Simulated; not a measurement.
## PtSe2 monolayer (1T): modes against uniaxial strain along a, the zigzag direction, with the width clamped

Aim: how do the optical modes of PtSe2 monolayer (1T) shift and split under this strain?

Program: an electronic-structure code. Level of theory: DFT PBE, scalar-relativistic, plane waves, PAW; PAW set soft_1. Results are calculated unless marked as measured.

### Step 1. The structure

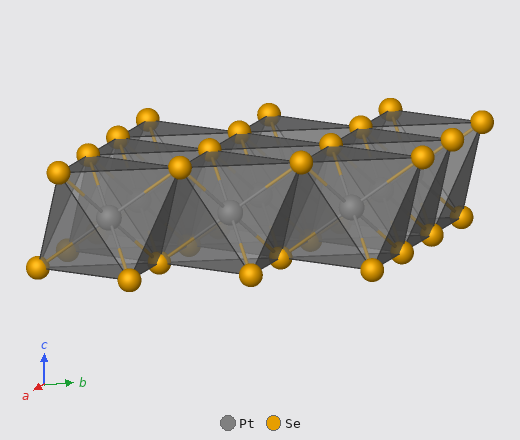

The cell as given, slightly off an axis (platinum grey, selenium orange). 2×2×1 cells are drawn. Some periodic images of atoms are drawn too.

The cell holds 3 atoms: 1 Pt and 2 Se. Cell: a = 3.650 Å, b = 3.650 Å, c = 29.927 Å, α = 90.0°, β = 90.0°, γ = 120.0°. Vacuum lies along c. The height across the vacuum is the one that the program set for its solve, not the one typed.

### Step 2. A rough relaxation first

The start is far from rest, so a relaxation with loose tolerances brings it close first. The program lengthens the typed cell of 20.0 Å along the normal to 29.9 Å, as its cut-off of the electrostatics needs, and moves no atom.

Contents of input.yaml:

```yaml
crystal:
  lattice:
    - [3.65, 0.0, 0.0]
    - [-1.825, 3.16099, 0.0]
    - [0.0, 0.0, 20.0]
  atoms:
    - { symbol: Pt, position: [0.0, 0.0, 0.5] }
    - { symbol: Se, position: [0.333333, 0.666667, 0.57659] }
    - { symbol: Se, position: [0.666667, 0.333333, 0.42341] }
  periodic: [true, true, false]
kpoints:
  mp_grid: { grid: [6, 6, 1] }
hamiltonian:
  xc: pbe
  pseudopotentials: { kind: paw, paw: { folder: soft_1 } }
scf:
  occupations: { method: gaussian, width: 0.1 }
output:
  forces: true
  stress: true
  eigenvalues: true
relax:
  adjacent_minimum: "off"
  f_tol: 0.05
  max_steps: 80
  cell: { stress_2d_tol: 0.02 }
```

Started as:

```bash
dft run input.yaml --threads 4 --pin off --max-ram 16384MiB --backend cpu --events-out ev --progress --plain --runs-dir out
```

Numbers of over 12 decimals in the logs are rounded to 6 here.

The log of the run:

```text
[...]
F+E_penalty+E_count = -23464.07068039 eV   max|allowed force component| = 2.202e-4 eV/Å   (the final SCF, on the basis selected at the relaxed cell)
  cell:  # Å, volume = 364.5280 Å³
    - [3.750309, 0.0, 0]
    - [-1.875155, 3.247863, 0]
    - [0, 0, 29.927200]
  atoms:
    - { symbol: Pt, position: [0, 0, 0.334144] }
    - { symbol: Se, position: [0.333333, 0.666667, 0.377774] }
    - { symbol: Se, position: [0.666667, 0.333333, 0.290514] }
[key lines of the parts left out:]
SCF converged after 9 iterations
Free energy (F): -23464.070680 eV
Fermi energy:    -4.910321 eV
P = ½ c Tr σ = 0.0028 N/m
```

The job ended after 7.7 s (4 threads of Arm Neoverse V2, shared host; peak memory 0.69 GiB).

Step by step:

```csv
step,energy less that of the first step (eV),largest force component (eV/Å),volume (Å³)
1,0.0000,1.6676,345.29
2,-0.2981,0.2810,346.18
3,-0.3477,0.0559,360.28
4,-0.3502,0.0097,364.50
5,-0.3502,0.0004,364.53
6*,-0.3510,0.0002,364.53
```

Relaxation steps marked * repeat the geometry before them on a plane-wave basis chosen anew for their cell, so energy and pressure can jump there.

The run keeps the 12 symmetry operations that it works with, so distortions that break them were not tested.

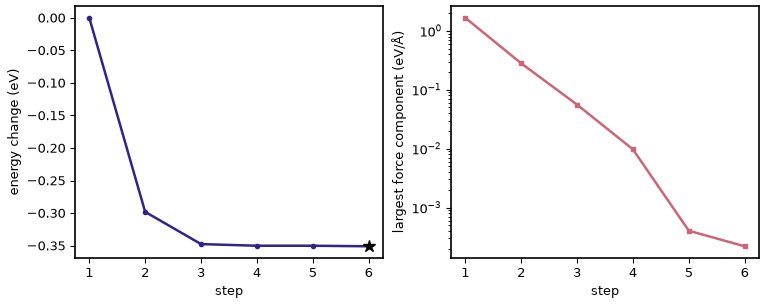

Energy and largest force along the relaxation. Stars mark steps on a basis chosen anew.

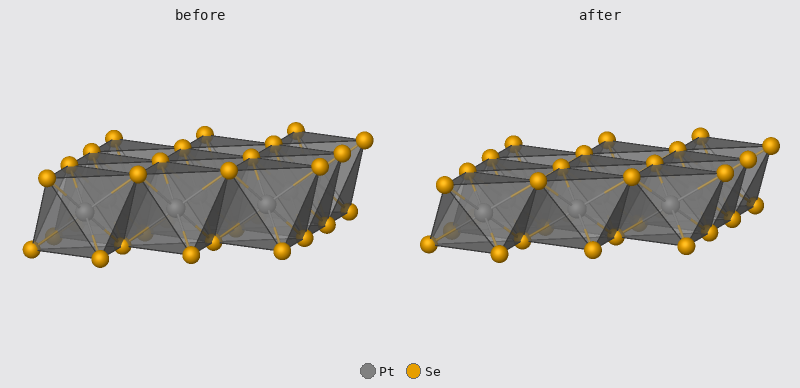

Before and after, at one scale.

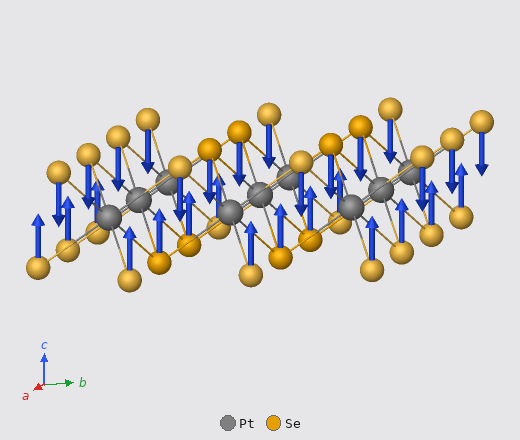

Displacements in the relaxation, exaggerated, measured against the changing cell; the longest in the cell stands for 0.23 Å. 2×2×1 cells are drawn. Some periodic images of atoms are drawn too.

```
cell as run  before  after  change
      a (Å)   3.650  3.750  +2.7 %
      b (Å)   3.650  3.750  +2.7 %
```

The atoms that moved most (Å, along periodic axes as changes of fractional coordinates times the final cell, across vacuum about the mean position):

```csv
atom,dx,dy,dz,length
Se2,0.000,0.000,-0.226,0.226
Se3,0.000,0.000,0.226,0.226
```

Final coordinates:

```xyz
3
Lattice="3.7503 0.0000 0.0000 -1.8752 3.2479 0.0000 0.0000 0.0000 29.9272" Properties=species:S:1:pos:R:3
Pt    0.0000    0.0000   10.0000
Se    0.0000    2.1652   11.3057
Se    1.8752    1.0826    8.6943
```

A gap read on the k-mesh alone can miss the band edges.

This step gave:

```yaml
gap_on_the_k_mesh: 1.670 eV
area_per_atom: 4.06 Å²
```

The relaxation ends with a largest force component of 2.2e-4 eV/Å.

### Step 3. Bringing the structure to rest

Harmonic phonons are second derivatives at a point where the forces vanish, and they are wanted at zero stress, so atoms and cell are relaxed first.

Contents of input.yaml:

```yaml
crystal:
  lattice:
    - [3.7503094601, 0.0, 0.0]
    - [-1.87515473, 3.2478632645, 0.0]
    - [0.0, 0.0, 29.9272]
  atoms:
    - { symbol: Pt, position: [0.0, 0.0, 0.3341441899] }
    - { symbol: Se, position: [0.3333333333, 0.6666666667, 0.3777740492] }
    - { symbol: Se, position: [0.6666666667, 0.3333333333, 0.2905143306] }
  periodic: [true, true, false]
kpoints:
  mp_grid: { grid: [9, 9, 1] }
hamiltonian:
  xc: pbe
  pseudopotentials: { kind: paw, paw: { folder: soft_1 } }
scf:
  occupations: { method: gaussian, width: 0.02 }
output:
  forces: true
  stress: true
  eigenvalues: true
  write_density: true
  write_potential: true
  elf: true
  volumetric_format: npy
relax:
  adjacent_minimum: "off"
  f_tol: 0.005
  max_steps: 80
  cell: { stress_2d_tol: 0.02 }
```

The log of the run:

```text
[...]
Crystal: 3 atoms, lattice volume = 364.528 Å³
Basis set: ecut = 420 eV, 7157 PW (Γ), exchange–correlation on 54×54×432 points (8 copies of the dense FFT grid, shifted against one another)
Bands: 30, of which v1, the nominal top of the filled ones, is band 25 counted from 1 (24 counted from 0)
Symmetry: 12 space group operations
[...]
k-points: 12 of 81
[...]
SCF iter   1: F=—  HF=-23464.888152 eV  |F-HF|=—  |Δ(HF+E_count)|=         —  Δρ=3.36e-2  dr2=4.56e0  ethr=3.10e-3  ⟨swp⟩=13.5  Hψ=2225  notcnv=0
[...]
SCF iter   9: F=-23464.071110 eV  HF=-23464.071110 eV  |F-HF|=1.02e-8  |Δ(HF+E_count)|=   7.26e-8  Δρ=2.08e-6  dr2=1.95e-8  ethr=2.00e-10  ⟨swp⟩=24.8  Hψ=3392  notcnv=0
SCF 1 converged in 9 iterations: F = -23464.071110 eV  dr2 = 1.95e-8
[...]
relax step   1: F+E_penalty+E_count = -23464.07110993 eV  Δ(F+E_penalty+E_count) = +0.000e0 eV  max|allowed force component| = 1.223e-2 eV/Å  Δτ_max = 0.0000 Å  P = -0.018 N/m  Ω = 364.528 Å³  fix = [c, alpha, beta]  reactions: c -0.000 N/m  (9 SCF iters, dr2 threshold 1.00e-7 eV, accepted)
Crystal: 3 atoms, lattice volume = 364.083 Å³
Basis set: ecut = 420 eV, 7133 PW (Γ), exchange–correlation on 54×54×432 points (8 copies of the dense FFT grid, shifted against one another)
[...]
SCF iter   6: F=-23464.071141 eV  HF=-23464.071141 eV  |F-HF|=9.68e-10  |Δ(HF+E_count)|=   1.03e-8  Δρ=4.38e-7  dr2=1.36e-9  ethr=1.87e-11  ⟨swp⟩=15.9  Hψ=3036  notcnv=0
SCF 2 converged in 6 iterations: F = -23464.071141 eV  dr2 = 1.36e-9
relax step   2: F+E_penalty+E_count = -23464.07114059 eV  Δ(F+E_penalty+E_count) = -3.067e-5 eV  max|allowed force component| = 1.637e-2 eV/Å  Δτ_max = 0.0038 Å  P = -0.040 N/m  Ω = 364.083 Å³  energy of the carried Pulay correction = +1.950e-5 eV  fix = [c, alpha, beta]  reactions: c -0.000 N/m  (6 SCF iters, dr2 threshold 9.35e-9 eV, accepted)
Crystal: 3 atoms, lattice volume = 364.182 Å³
[...]
SCF iter   5: F=-23464.071160 eV  HF=-23464.071160 eV  |F-HF|=2.06e-9  |Δ(HF+E_count)|=   1.26e-8  Δρ=1.19e-6  dr2=8.51e-9  ethr=3.35e-11  ⟨swp⟩=13.9  Hψ=3263  notcnv=0
SCF 3 converged in 5 iterations: F = -23464.071160 eV  dr2 = 8.51e-9
relax step   3: F+E_penalty+E_count = -23464.07115962 eV  Δ(F+E_penalty+E_count) = -1.903e-5 eV  max|allowed force component| = 1.405e-3 eV/Å  Δτ_max = 0.0016 Å  P = -0.012 N/m  Ω = 364.182 Å³  energy of the carried Pulay correction = +1.519e-5 eV  fix = [c, alpha, beta]  reactions: c -0.000 N/m  (5 SCF iters, dr2 threshold 1.67e-8 eV, accepted)
[...]
SCF iter   1: F=—  HF=-23464.071056 eV  |F-HF|=—  |Δ(HF+E_count)|=         —  Δρ=1.69e-6  dr2=9.98e-9  ethr=4.73e-7  ⟨swp⟩=6.2  Hψ=3755  notcnv=0
eigensolver tolerance schedule: the retry pair's looser diagonalisation over-reported the residual by 23710.38 of it (diagonalisation noise at an unbounded share of the residual, at the tolerance the schedule requests for it); recorded, not acted on — ethr = c·dr2/N_el stays at c = 1.0e-1
[...]
SCF iter   2: F=—  HF=-23464.071143 eV  |F-HF|=—  |Δ(HF+E_count)|=   8.66e-5  Δρ=1.08e-6  dr2=4.58e-9  ethr=2.00e-11  ⟨swp⟩=5.9  Hψ=1380  notcnv=0
[...]
SCF iter   6: F=-23464.071143 eV  HF=-23464.071143 eV  |F-HF|=7.28e-12  |Δ(HF+E_count)|=  1.46e-10  Δρ=3.31e-8  dr2=2.64e-12  ethr=1.00e-12  ⟨swp⟩=11.1  Hψ=2153  notcnv=0
SCF 4 converged in 6 iterations: F = -23464.071143 eV  dr2 = 2.64e-12
relax step   4: F+E_penalty+E_count = -23464.07114285 eV  Δ(F+E_penalty+E_count) = +1.677e-5 eV  max|allowed force component| = 1.415e-3 eV/Å  Δτ_max = 0.0000 Å  P = -0.012 N/m  Ω = 364.182 Å³  fix = [c, alpha, beta]  reactions: c -0.000 N/m  stress off target by 1.17e-2 N/m on what of the cell is left free  SCF on the basis re-selected at this cell (its energy is not comparable with the rows above)  (6 SCF iters)
basis re-selected at this cell: Δ(F+E_penalty+E_count) = +1.677e-5 eV, ΔP = +0.000 N/m vs the last step (what re-selecting the basis moved, of the pressure what is left beyond the Pulay correction that the steps carried, after the strain that the cell walked since its last selection, with what the two solves' SCF thresholds leave and, on support functions, any second-order correction that the steps lacked; it is no m [...]
SCF converged after 6 iterations
Free energy (F): -23464.071143 eV
[...]
Internal energy: -23464.071143 eV  (E = F + TS)
E sigma→0 (E₀):  -23464.071143 eV
Fermi energy:    -5.036555 eV
[...]
--- Forces (eV/Å), atoms counted from 1 ---
  atom   1  Pt     0.00000000     0.00000000     0.00000000
  atom   2  Se    -0.00000000     0.00000000    -0.00141479
  atom   3  Se     0.00000000    -0.00000000     0.00141479
  max |Σ_I F_I| component: 2.31e-18 eV/Å
--- 2D stress c σ (N/m, compression-positive) ---
       -0.011662       0.000000       0.000000
        0.000000      -0.011662      -0.000000
        0.000000      -0.000000      -0.000000
  P = ½ c Tr σ = -0.0117 N/m
--- Band table (eV; the first three rows and the last of 12) ---
  k-point 0: bands = [... 21 lower, -6.9136, -6.2761, -5.7313, -5.7313, -2.7773, -2.7773, -1.2079 (-1.2080°), -0.4557, ... 1 higher]
  k-point 1: bands = [... 21 lower, -7.3259, -6.0624, -5.7950, -5.7379, -3.5351, -2.9544, -0.7714 (-0.7716°), -0.2488, ... 1 higher]
  k-point 2: bands = [... 21 lower, -7.8215, -6.1100, -5.9635, -5.8512, -4.3415, -3.1595, -0.0615 (-0.0619°), 0.0817, ... 1 higher]
  k-point 11: bands = [... 21 lower, -8.1801, -7.8851, -6.6643, -6.6643, -3.9127, -3.9127, 0.3722, 2.4483, ... 1 higher]
  ° read free of the cell's end (the report's vacuum.weakly_bound_levels)
--- Relaxed structure (3 steps of the walk, 3 accepted, 1 SCFs on fresh bases) ---
[...]
cell:  # Å, volume = 364.1816 Å³
    - [3.748527, -2.8853841558239354e-11, 0]
    - [-1.874264, 3.246320, 0]
    - [0, 0, 29.9272]
  atoms:
    - { symbol: Pt, position: [0, 0, 0.334144] }
    - { symbol: Se, position: [0.333333, 0.666667, 0.377848] }
    - { symbol: Se, position: [0.666667, 0.333333, 0.290441] }
```

Run time: 9.1 s. Hardware: 4 threads; peak memory 0.76 GiB.

Little changed from the start: no atom moved by 0.005 Å and no cell edge by 0.1 %.

Numbers from this step:

| Quantity | Value |
| --- | --- |
| gap on the k-mesh | 1.390 eV |
| area per atom | 4.056 Å² |

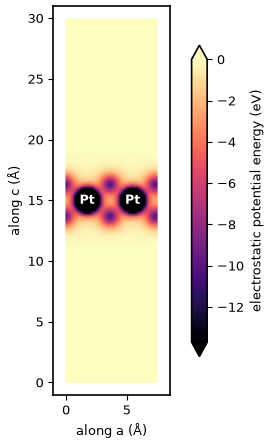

Electrostatic potential energy in the ac plane at fractional y = 0.000, with atoms of Pt within 0.2 Å of it. With pseudopotentials it is smooth inside the atoms' cores, unlike the true potential. The map starts off the cell's origin, so that atoms lie inside it.

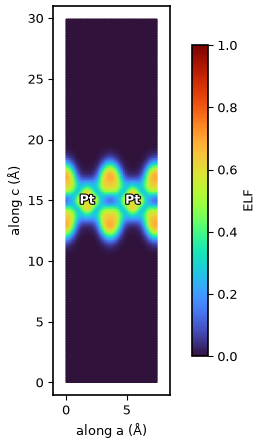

ELF in the ac plane at fractional y = 0.000, with atoms of Pt within 0.2 Å of it. It is the smooth field of the valence electrons, not physical close to the nuclei. The map starts off the cell's origin, so that atoms lie inside it.

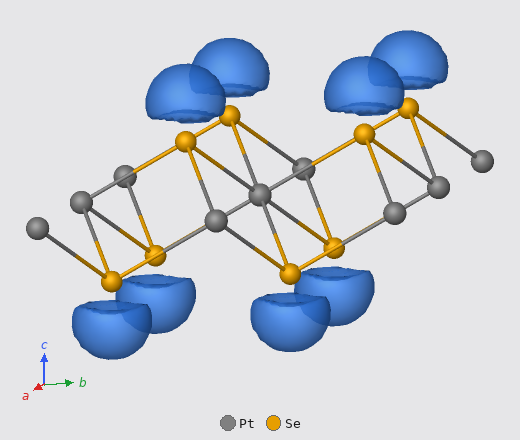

Surface of ELF = 0.81. 2×2×1 cells are drawn.

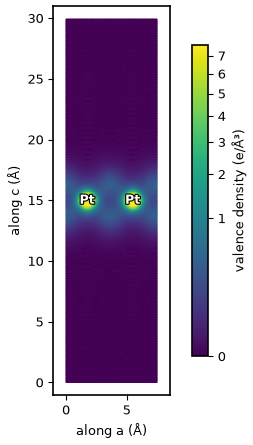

Valence density in the ac plane at fractional y = 0.000, with atoms of Pt within 0.2 Å of it. It is the smooth field of the valence electrons, not physical close to the nuclei. The map starts off the cell's origin, so that atoms lie inside it. The colour scale is stretched toward low values.

### Step 4. Tight relaxation

Phonons need small forces and stress, so the relaxation is finished with tight tolerances on 9×9×1 k points.

input.yaml, the sections that differ from step 3:

```yaml
crystal:
  lattice:
    - [3.7485271296, 0.0, 0.0]
    - [-1.8742635648, 3.246319721, 0.0]
    - [0.0, 0.0, 29.9272]
  atoms:
    - { symbol: Pt, position: [0.0, 0.0, 0.3341441899] }
    - { symbol: Se, position: [0.3333333333, 0.6666666667, 0.3778475373] }
    - { symbol: Se, position: [0.6666666667, 0.3333333333, 0.2904408425] }
  periodic: [true, true, false]
scf:
  occupations: { method: fixed }
relax:
  adjacent_minimum: "off"
  f_tol: 0.001
  max_steps: 60
  cell: { stress_2d_tol: 0.002 }
# kpoints, hamiltonian, output: as in step 3
```

The log of the run:

```text
[...]
Crystal: 3 atoms, lattice volume = 364.182 Å³
Basis set: ecut = 420 eV, 7157 PW (Γ), exchange–correlation on 54×54×432 points (8 copies of the dense FFT grid, shifted against one another)
Bands: 30, of which v1, the nominal top of the filled ones, is band 25 counted from 1 (24 counted from 0)
Symmetry: 12 space group operations
[...]
k-points: 12 of 81
[...]
° read free of the cell's end (the report's vacuum.weakly_bound_levels)
--- Relaxed structure (3 steps of the walk, 3 accepted, 1 SCFs on fresh bases) ---
[...]
cell:  # Å, volume = 364.1094 Å³
    - [3.748155, 0.0, 0]
    - [-1.874078, 3.245998, 0]
    - [0, 0, 29.9272]
  atoms:
    - { symbol: Pt, position: [0, 0, 0.334144] }
    - { symbol: Se, position: [0.333333, 0.666667, 0.377851] }
    - { symbol: Se, position: [0.666667, 0.333333, 0.290437] }
[key lines of the parts left out:]
SCF converged after 10 iterations
Free energy (F): -23464.071143 eV
Fermi energy:    -5.730686 eV
P = ½ c Tr σ = 0.0005 N/m
```

It took 11 s on 4 threads; peak memory 0.76 GiB; 41 s of CPU time.

Little changed from the start: no atom moved by 0.005 Å and no cell edge by 0.1 %.

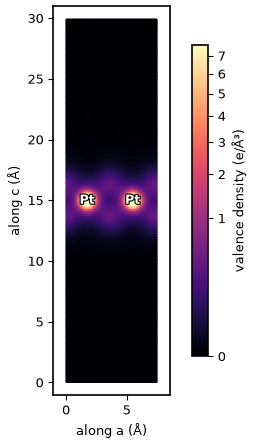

Valence density in the ac plane at fractional y = 0.000, with atoms of Pt within 0.2 Å of it. It is the smooth field of the valence electrons, not physical close to the nuclei. The map starts off the cell's origin, so that atoms lie inside it. The colour scale is stretched toward low values.

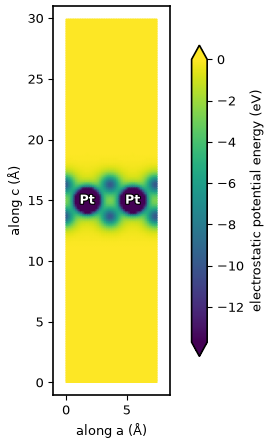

Electrostatic potential energy in the ac plane at fractional y = 0.000, with atoms of Pt within 0.2 Å of it. With pseudopotentials it is smooth inside the atoms' cores, unlike the true potential. The map starts off the cell's origin, so that atoms lie inside it.

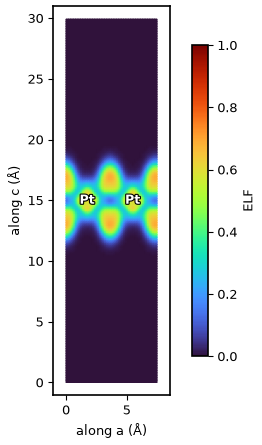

ELF in the ac plane at fractional y = 0.000, with atoms of Pt within 0.2 Å of it. It is the smooth field of the valence electrons, not physical close to the nuclei. The map starts off the cell's origin, so that atoms lie inside it.

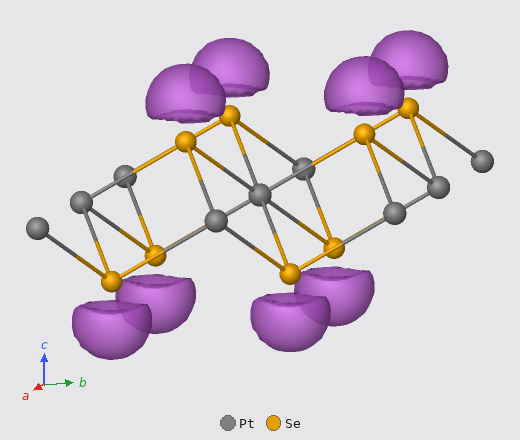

Surface of ELF = 0.81. 2×2×1 cells are drawn.

The largest force component left is 0.30 meV/Å, within the tolerances set.

(Continued in part 2 of 2.)

[Logs are printed without paths, hosts, clocks, repeated set-up lines and the standing remarks that a program may print on its own settings, such as how far it seeks lower states.]

[Hosts, paths, dates, database ids (printed as entryN), source tags and the programs' standing remarks are cut or masked in the printed files.]
